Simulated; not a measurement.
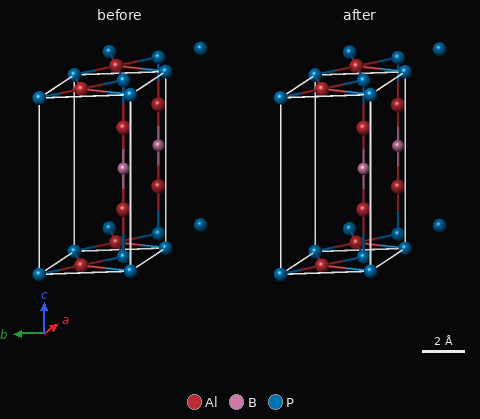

The structure of a crystal of Al$_{3}$BP$_{2}$ (a generated structure, set up in P-6m2) before (left) and after (right) a relaxation, at one scale.

A ball-and-stick model of the cell of the calculation, repeated 2 × 1 × 1 with one cell outlined, seen from a free direction.

Method: DFT PBE, scalar-relativistic, plane waves, PAW. (plane-wave cutoff 420 eV; k-point mesh 12 × 12 × 4; occupations gaussian; smearing width 0.1 eV; no spin polarisation; cell and atoms relaxed; force threshold 0.01 eV/Å; at most 80 steps)

Summarise the run.

Answer. The energy falls by 20.0 meV per cell of the calculation in 4 accepted moves (5 points after the start). The largest force component goes from 0.062 to 0.00032 eV/Å. Pressure: −1.06 GPa at the start and −0.01 GPa at the end. At 1 point the geometry stayed and the basis and grid were re-selected for the new cell (energy shift of 0.7 meV per cell of the calculation at most each time). The largest moves relative to the cell, 0.005 Å, are those of Al atoms. P and B stay in place. The drawn cell changes as follows: a = b 4.423 → 4.357 Å (−1.5 %), c 8.815 → 8.821 Å (+0.1 %); the volume changes by −2.9 %. Among the contacts that change: Al–P 2.554 → 2.516 Å, Al–P 2.364 → 2.370 Å. The space group stays P-6m2 (No. 187).

Timing: the PBE cell relaxation behind this (6 atoms in its input) took 1.9 min of wall time on one thread of Intel Xeon at 2.7 GHz, with a peak memory of 0.47 GiB. The command was `dft run input.yaml --threads 1 --pin off --max-ram 2560MiB --backend cpu --events-out ev --progress --plain --runs-dir out`. The host was shared, so the time is rough. The program was a development build.
